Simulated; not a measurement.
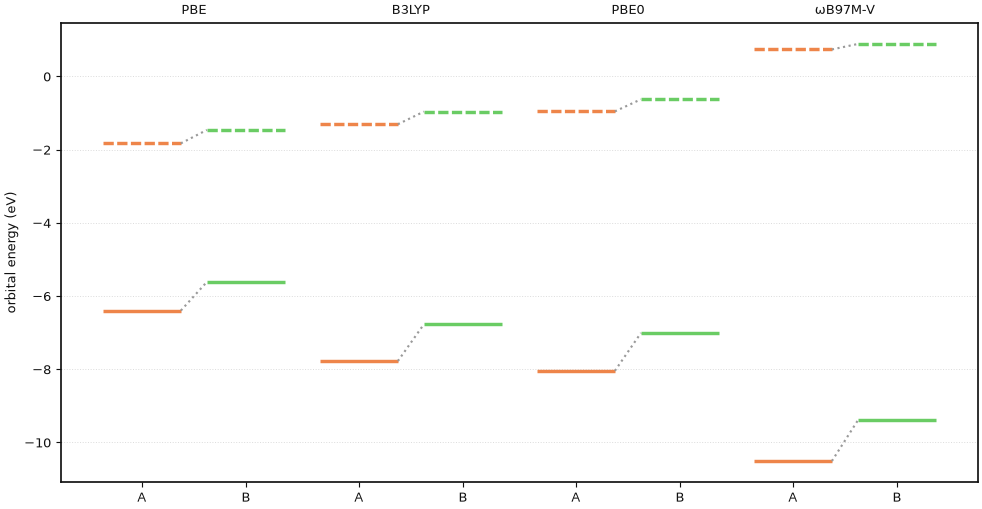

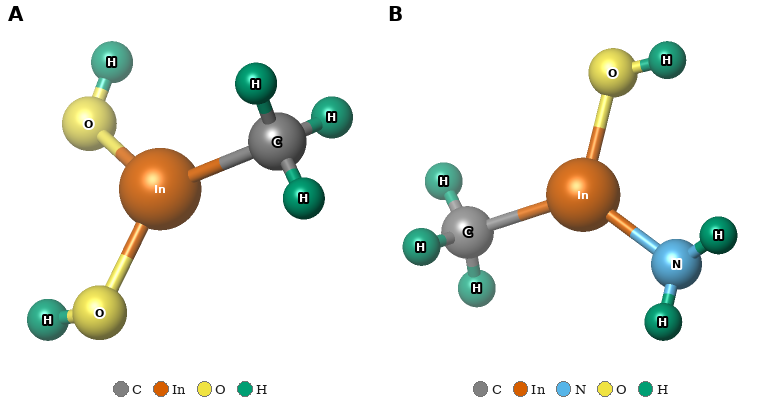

One change: A, CH₅InO₂ (SMILES [CH3][In]([OH])[OH]), becomes B, CH₆InNO (SMILES [CH3][In]([NH2])[OH]). OH on In is replaced by NH₂. HOMO (solid) and LUMO (dashed) computed in def2-TZVPP at PBE0-D4/def2-TZVP geometries, both minima by their frequencies, gas phase. Empty levels above zero depend strongly on the basis.

**What does the change do to HOMO and LUMO?**

PBE: the HOMO rises by 0.78 eV, the LUMO rises by 0.37 eV, and the separation goes from 4.57 to 4.15 eV. B3LYP: the HOMO rises by 1.01 eV, the LUMO rises by 0.35 eV, and the separation goes from 6.47 to 5.81 eV. PBE0: the HOMO rises by 1.03 eV, the LUMO rises by 0.33 eV, and the separation goes from 7.09 to 6.38 eV. ωB97M-V: the HOMO rises by 1.12 eV, the LUMO rises by 0.15 eV, and the separation goes from 11.25 to 10.28 eV.

**Do the functionals agree on the effect?**

They agree on the direction for both levels; the HOMO shift lies between 0.78 and 1.12 eV and the LUMO shift between 0.15 and 0.37 eV, while the separations themselves differ by up to 6.7 eV between functionals.

Caveats: core potentials past krypton; spin-orbit coupling is left out, and with In it can shift these values.
